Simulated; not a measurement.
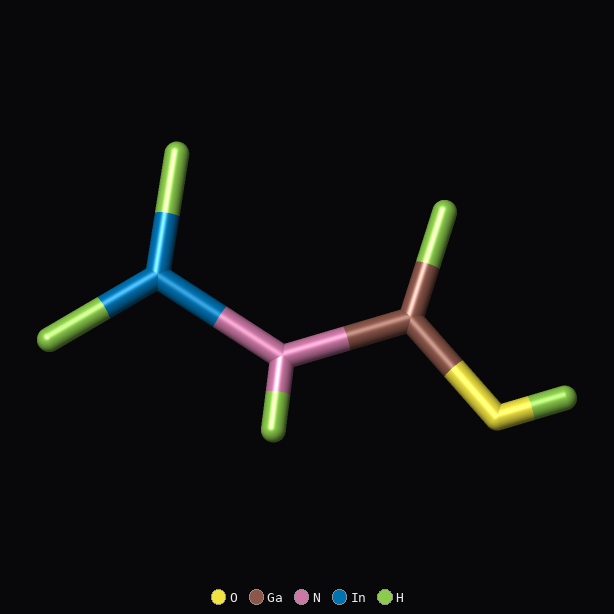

The picture shows the input geometry.

The calculation was set up as follows.

```yaml
crystal:
  periodic: [false, false, false]
  atoms:
    - {symbol: O, position_ang: [-0.277735, 1.447191, -2.341301]}
    - {symbol: Ga, position_ang: [-0.196149, 1.106657, -0.582405]}
    - {symbol: N, position_ang: [0.104067, -0.641236, -0.182026]}
    - {symbol: In, position_ang: [0.285456, -1.547588, 1.624344]}
    - {symbol: H, position_ang: [-0.435887, 2.368877, -2.552002]}
    - {symbol: H, position_ang: [-0.371644, 2.234155, 0.477057]}
    - {symbol: H, position_ang: [0.194003, -1.241402, -0.992035]}
    - {symbol: H, position_ang: [0.572018, -3.236788, 1.585713]}
    - {symbol: H, position_ang: [0.125881, -0.489875, 2.962656]}
basis:
  gaussian: {orbitals: def2-SVP}
hamiltonian: {xc: {name: BLYP}}
md: {timestep: 2 fs, n_steps: 50, ensemble: nvt_langevin, temperature: 1500, initial_velocities: maxwell_boltzmann, friction: 0.01, seed: 220}
```

It was started with:

```sh
dft run in.yaml --threads 4 --pin off --events-out ev --progress --plain --max-ram 10444MiB
```

What the program printed (its end):

```
mean field -61159.47939231 eV, -2247.5694122832 hartree, gradient 1.4e-5 eV, S^2 0.000000; 0 other end points of the search recorded, 0 dependent functions left out
the calculation of the forces begins
reference -61159.47977903 eV, -2247.5694264951 hartree; 36, 36 occupied and 75, 75 virtual orbitals, 1276 factors
1276 factors; their error is unknown
mean field -61159.47939231 eV, -2247.5694122832 hartree, gradient 1.4e-5 eV, S^2 0.000000; 1 other end points of the search recorded, 0 dependent functions left out
the calculation of the forces begins
reference -61159.47977903 eV, -2247.5694264951 hartree; 36, 36 occupied and 75, 75 virtual orbitals, 1276 factors
md step    50: t =   100.00 fs  T =  1286.4 K  F+E_penalty+E_count = -61159.47939231 eV  E_kin = 1.496573 eV  (32 SCF iters)
Total energy: -61159.47977903 eV, -2247.5694264951 hartree
Atom 0 at     0.558072     1.973887    -2.038414 Å, force    -1.289475    -0.386825     0.900367 eV/Å
Atom 1 at    -0.512511     0.991032    -0.757256 Å, force     1.953606     0.389025    -0.675501 eV/Å
Atom 2 at     0.542657    -0.352442    -0.022676 Å, force    -1.667544    -0.661201     1.608933 eV/Å
Atom 3 at     0.272166    -1.818092     1.872326 Å, force     1.674322     1.610964    -2.809190 eV/Å
Atom 4 at     0.888990     1.324552    -2.684813 Å, force     0.153584    -0.145465    -0.069266 eV/Å
Atom 5 at    -1.855999     1.429032    -0.145585 Å, force    -0.478300     0.185360    -0.095027 eV/Å
Atom 6 at     1.528142    -0.243898    -0.246174 Å, force     0.619132    -0.183382    -0.305394 eV/Å
Atom 7 at     1.798260    -2.142023     1.206224 Å, force     0.213230    -0.767213     0.699928 eV/Å
Atom 8 at    -1.121550    -1.468595     2.592692 Å, force    -1.178555    -0.041265     0.745149 eV/Å
Dipole moment:    -0.040811    -0.836299     0.579013 e Å
```

The calculation finished and met its thresholds.

The calculation behind this (9 atoms in its input) took 66 s of wall time on 4 threads of Arm Neoverse V1. The host was shared with other jobs. The program was a development build.
